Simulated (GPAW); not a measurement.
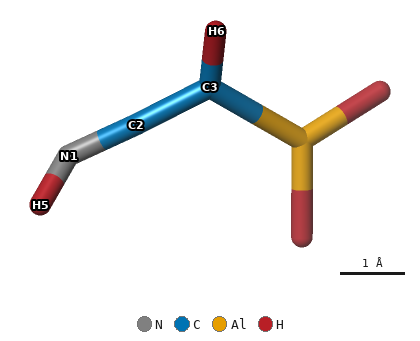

Figure 1. The input geometry (stick view, seen at a tilt; atoms are numbered from 1 in the order of the input). Sticks mark near contacts. Bond lengths as drawn: Al–C 1.96 Å, Al–H 1.55 Å, C–C 1.30 Å, C–H 1.08 Å, C–N 1.21 Å and H–N 1.01 Å.

## C2H4AlN: property calculation

The run: property calculation of C2H4AlN, SMILES N=C=[CH][AlH2]. Method and program: PBE/real-space grid, RKS, scalar-relativistic datasets (GPAW 26.7.0).

The geometry comes from this level: GFN2-xTB.

Input (molecule_sp.py):
```python
import numpy as np
from ase.io import read
from ase.units import Debye
from gpaw import GPAW

atoms = read('molecule.xyz')
atoms.center(vacuum=4.5)

calc = GPAW(mode='fd', h=0.2, xc='PBE', maxiter=100, txt='-')
atoms.calc = calc

energy = atoms.get_potential_energy()
print(f'Energy: {energy:.5f} eV')
forces = atoms.get_forces()
print('Forces (eV/Ang)')
for symbol, f in zip(atoms.symbols, forces):
    print(f'{symbol:2} {f[0]:9.4f} {f[1]:9.4f} {f[2]:9.4f}')
dipole = atoms.get_dipole_moment() / Debye
print(f'Dipole: {np.linalg.norm(dipole):.3f} D')
homo, lumo = calc.get_homo_lumo()
print(f'HOMO: {homo:.3f} eV')
print(f'LUMO: {lumo:.3f} eV')
print(f'Gap: {lumo - homo:.3f} eV')
```

File molecule.xyz:
```
8

N      0.415860     1.931650    -0.986130
C      0.486170     1.067720    -0.141220
C      0.633840     0.001540     0.594580
Al    -0.555520    -1.494660     0.166480
H     -0.197010     2.728490    -0.963880
H      1.368570     0.008500     1.392730
H     -1.948210    -1.262290    -0.477090
H     -0.203700    -2.980960     0.414530
```

Hardware: 1 thread of Arm Neoverse N1, 24 GiB of memory available, shared host.

Command:
```bash
python3 molecule_sp.py
```

Log:
```
__  _  _
 | _ |_)|_||  |
 |__||  | ||/\| - 26.7.0

units:  Angstrom and eV
cores:  1
OpenMP: False

Versions:
  Python: 3.12.14
  ASE:    3.29.0
  Numpy:  2.5.5
  Scipy:  1.18.1
  Libxc:  7.0.0

        _gpaw.cpython-312-aarch64-linux-gnu.so

Input parameters:
  mode=FD(),
  h=0.2,
  maxiter=100,
  xc=XC(name='PBE')

Diagonalizing LCAO Hamiltonian
Converting LCAO to fd mode
          .-----------------------------.
         /|                             |
        / |                             |
       /  |                             |
      /   |                             |
     /    |                             |
    /     |                             |
   /      |                             |
  /       |                             |
 *        |                             |
 |        |              H              |
 |        |           HC                |
 |        |        Al  N                |
 |        |     H  H                    |
 |        .-----------------------------.
 |       /                             /
 |      /                             /
 |     /                             /
 |    /                             /
 |   /                             /
 |  /                             /
 | /                             /
 |/                             /
 *-----------------------------*

Atoms  # Å, Bohr magnetons
|   | symbol |        x |         y |        z |    initial magnetic moments |
|---|--------|----------|-----------|----------|-----------------------------|
| 0 |      N | 6.864070 |  9.412610 | 4.500000 | ( 0.0000,  0.0000,  0.0000) |
| 1 |      C | 6.934380 |  8.548680 | 5.344910 | ( 0.0000,  0.0000,  0.0000) |
| 2 |      C | 7.082050 |  7.482500 | 6.080710 | ( 0.0000,  0.0000,  0.0000) |
| 3 |     Al | 5.892690 |  5.986300 | 5.652610 | ( 0.0000,  0.0000,  0.0000) |
| 4 |      H | 6.251200 | 10.209450 | 4.522250 | ( 0.0000,  0.0000,  0.0000) |
| 5 |      H | 7.816780 |  7.489460 | 6.878860 | ( 0.0000,  0.0000,  0.0000) |
| 6 |      H | 4.500000 |  6.218670 | 5.009040 | ( 0.0000,  0.0000,  0.0000) |
| 7 |      H | 6.244510 |  4.500000 | 5.900660 | ( 0.0000,  0.0000,  0.0000) |

Unit cell  # Å
| periodic |         x |         y |         z |   lengths |    angles |
|----------|-----------|-----------|-----------|-----------|-----------|
|       no | 12.316780 |  0.000000 |  0.000000 | 12.316780 | 90.000000 |
|       no |  0.000000 | 14.709450 |  0.000000 | 14.709450 | 90.000000 |
|       no |  0.000000 |  0.000000 | 11.378860 | 11.378860 | 90.000000 |

Number of symmetries: 1
Symmetry operations  # r_c * U_cc + t_c -> r_c
|   | kind |            matrix            |
|---|------|------------------------------|
| 0 |  E   |  1, 0, 0,  0, 1, 0,  0, 0, 1 |

BZ-sampling:
  Number of BZ points: 1
  Number of IBZ points: 1

  Monkhorst-Pack size: [1, 1, 1]
  Monkhorst-Pack shift: [0, 0, 0]

K-points  # in reciprocal-cell coordinates
|   |                                coordinates |     weight |
|---|--------------------------------------------|------------|
| 0 | (  0.00000000,   0.00000000,   0.00000000) | 1.00000000 |

Uniform wave function grid shape: (np.int64(59), np.int64(71), np.int64(55))
Spin-components: 1 (collinear spins)
Bands:           16
Projectors:      32
Spin-degeneracy: 2
Datatype:        float64

  Storage: CPU
  Wave functions: 29_490_560 bytes (29_490_560 per core)

Parallelization:
  kpt:    1
  domain: 1
  band:   1

Density:
  Valence electrons: 20.0
  Components: 1
  Grid points: [60 72 56]
  Charge: 0.0  # |e|

Potential:
  Grid points: [60 72 56]

species:
  N:
    name:    Nitrogen
    Z:       7.0
    valence: 5
    core:    2
    charge:  0.0  # [|e|]
    file:    N.PBE.gz
    compensation charges:
      type: gauss
      rc: 0.18  # [Å]
      lmax: 2
    cutoffs:
      filter: 1.11  # [Å]
      core: 0.96  # [Å]
    projectors
    | kind |    occ | energy [eV] | rcut [Å] |
    |------|--------|-------------|----------|
    |   2s |  2.000 |     -18.583 |    0.603 |
    |   2p |  3.000 |      -7.089 |    0.529 |
    |    s |        |       8.629 |    0.603 |
    |    p |        |      20.123 |    0.529 |
    |    d |        |       0.000 |    0.577 |

    Using partial waves for N as LCAO basis

  C:
    name:    Carbon
    Z:       6.0
    valence: 4
    core:    2
    charge:  0.0  # [|e|]
    file:    C.PBE.gz
    compensation charges:
      type: gauss
      rc: 0.20  # [Å]
      lmax: 2
    cutoffs:
      filter: 1.14  # [Å]
      core: 1.14  # [Å]
    projectors
    | kind |    occ | energy [eV] | rcut [Å] |
    |------|--------|-------------|----------|
    |   2s |  2.000 |     -13.751 |    0.635 |
    |   2p |  2.000 |      -5.284 |    0.635 |
    |    s |        |      13.461 |    0.635 |
    |    p |        |      21.927 |    0.635 |
    |    d |        |       0.000 |    0.635 |

    Using partial waves for C as LCAO basis

  Al:
    name:    Aluminium
    Z:       13.0
    valence: 3
    core:    10
    charge:  0.0  # [|e|]
    file:    Al.PBE.gz
    compensation charges:
      type: gauss
      rc: 0.34  # [Å]
      lmax: 2
    cutoffs:
      filter: 1.91  # [Å]
      core: 2.36  # [Å]
    projectors
    | kind |    occ | energy [eV] | rcut [Å] |
    |------|--------|-------------|----------|
    |   3s |  2.000 |      -7.753 |    1.085 |
    |   3p |  1.000 |      -2.712 |    1.085 |
    |    s |        |      19.459 |    1.085 |
    |    p |        |      24.499 |    1.085 |
    |    d |        |       0.000 |    1.085 |

    Using partial waves for Al as LCAO basis

  H:
    name:    Hydrogen
    Z:       1.0
    valence: 1
    core:    0
    charge:  0.0  # [|e|]
    file:    H.PBE.gz
    compensation charges:
      type: gauss
      rc: 0.15  # [Å]
      lmax: 2
    cutoffs:
      filter: 0.85  # [Å]
      core: 0.53  # [Å]
    projectors
    | kind |    occ | energy [eV] | rcut [Å] |
    |------|--------|-------------|----------|
    |   1s |  1.000 |      -6.494 |    0.476 |
    |    s |        |      20.717 |    0.476 |
    |    p |        |       0.000 |    0.476 |

    Using partial waves for H as LCAO basis

Reference energy: -10190.361649  # eV

eigensolver:
  PPCG
  Converge bands: occupied
  niter=2

density mixing:
  MSR1-Mixer
  Pratt-step length: 0.05
  Maximum mixing coefficient: 0.75
  Old densities: 10
  SVD Regularization: 0.005
  Good broyden scale: 1.0
  Trust region scale: 1.0
  Backstep threshold: 4.0
  History deletion threshold: 6.0
  Fourier metric: weight=20.0, sigma=0.015

occupation numbers:
  # Zero width

FastPoissonSolver using
    Stencil: 6*3+1=19 point O(h^6) finite-difference Laplacian
    FFT axes: []
    FST axes: [np.int64(2), np.int64(0), np.int64(1)]

xc functional:
  name: PBE with 2 nearest neighbor stencil
interpolation: tri-quintic # 5. degree polynomial

Initialization done in: 2.540 s

convergence criteria:
- Maximum [total energy] change in last 3 cyles: 0.0005 eV / valence electron
- Maximum integral of absolute [dens]ity change: 0.0001 electrons / valence electron
- Maximum integral of absolute [eigenst]ate change: 4e-08 eV^2 / valence electron
maximum number of iterations: 100

SCF iterations
|iter     |     time |      energy | eigst |  dens |
|---------|----------|-------------|-------|-------|
|iter:   1| 00:00:04 |  -46.845735 | +1.18 |       |
|iter:   2| 00:00:06 |  -46.021809 | +0.03 | -0.54 |
|iter:   3| 00:00:08 |  -41.847113 | +0.51 | -0.58 |
|iter:   4| 00:00:10 |  -41.848556 | -0.06 | -1.27 |
|iter:   5| 00:00:12 |  -41.826976 | -0.94 | -1.56 |
|iter:   6| 00:00:14 |  -41.828912 | -1.74 | -1.83 |
|iter:   7| 00:00:16 |  -41.828384c| -2.50 | -2.34 |
|iter:   8| 00:00:18 |  -41.828358c| -3.26 | -2.75 |
|iter:   9| 00:00:19 |  -41.828374c| -4.15 | -3.08 |
|iter:  10| 00:00:21 |  -41.828375c| -5.14 | -3.80 |
|iter:  11| 00:00:23 |  -41.828375c| -5.76 | -4.25c|
|iter:  12| 00:00:25 |  -41.828375c| -6.64 | -4.62c|
|iter:  13| 00:00:27 |  -41.828375c| -7.31 | -5.21c|
|iter:  14| 00:00:29 |  -41.828375c| -7.80c| -5.67c|

Converged in 14 steps
SCF loop duration: 25.733 s (1.838 s/step)
Energy contributions relative to reference atoms: (reference = -10190.361649)

Energy contributions:
  Kinetic:          48.688728
  Coulomb:         -51.533198
  Zero:              0.884594
  External:          0.000000
  Xc:              -39.868498
  Entropy:           0.000000
  Spinorbit:         0.000000
  ----------------------------
  Free energy:     -41.828375
  Extrapolated:    -41.828375

dipole moment: (-0.063451, 0.235249, 0.187215)  # |e|*Ang

Fermi level: -4.056
Eigenvalues  # (at kpt = [0.000, 0.000, 0.000])
| band index |      eig [eV] | occ [0-2] |
|------------|---------------|-----------|
|          0 |       -23.403 |     2.000 |
|        ... |               |           |
|          2 |       -14.471 |     2.000 |
|          3 |       -11.768 |     2.000 |
|          4 |       -10.720 |     2.000 |
|          5 |        -9.510 |     2.000 |
|          6 |        -9.056 |     2.000 |
|          7 |        -7.283 |     2.000 |
|          8 |        -7.142 |     2.000 |
|          9 |        -5.887 |     2.000 |
|         10 |        -2.225 |     0.000 |
|         11 |        -1.195 |     0.000 |
|         12 |        -0.611 |     0.000 |
|         13 |        -0.273 |     0.000 |
|         14 |         0.159 |     0.000 |
|         15 |         0.667 |     0.000 |

Gap: 3.662 eV
Transition (v -> c):
  (s=0, k=0, n=9, [0.00, 0.00, 0.00]) -> (s=0, k=0, n=10, [0.00, 0.00, 0.00])
No difference between direct/indirect transitions
vacuum-level: 0.000  # V
Energy: -41.82837 eV

Forces  # eV/Ang
|        x |        y |        z |
|----------|----------|----------|
|  0.25204 |  0.19687 | -1.05344 |  # N    0
| -0.06767 |  0.06283 |  0.04213 |  # C    1
| -0.38927 | -0.95880 |  0.35483 |  # C    2
|  0.40725 |  0.54683 |  0.16496 |  # Al   3
| -0.34771 |  0.39538 |  0.23081 |  # H    4
|  0.20050 | -0.09140 |  0.11348 |  # H    5
| -0.49668 |  0.32189 | -0.32541 |  # H    6
|  0.34574 | -0.58069 |  0.28736 |  # H    7

Force computation time: 0.080  # s
Forces (eV/Ang)
N     0.2520    0.1969   -1.0534
C    -0.0677    0.0628    0.0421
C    -0.3893   -0.9588    0.3548
Al    0.4072    0.5468    0.1650
H    -0.3477    0.3954    0.2308
H     0.2005   -0.0914    0.1135
H    -0.4967    0.3219   -0.3254
H     0.3457   -0.5807    0.2874
Dipole: 1.476 D
HOMO: -5.887 eV
LUMO: -2.225 eV
Gap: 3.662 eV
```

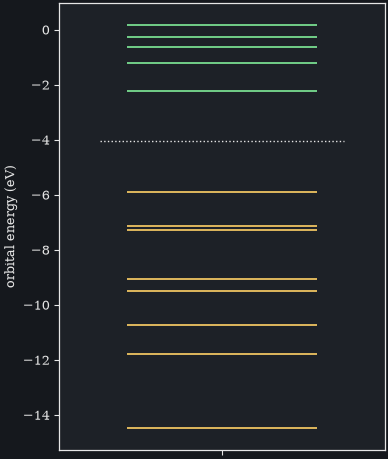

Figure 2. Orbital energies near the frontier; the dotted line parts filled from empty levels, and levels within 0.02 eV of each other stand side by side. Highest filled −5.89 eV, lowest empty −2.23 eV, 3.66 eV apart.

Summary:

```csv
quantity,value
outcome,converged
energy relative to the program's reference atoms,−41.8284 eV
largest force,1.101 eV/Å
HOMO,−5.89 eV
LUMO,−2.23 eV
dipole moment,1.48 D
wall time,29 s
peak memory,0.63 GiB
```
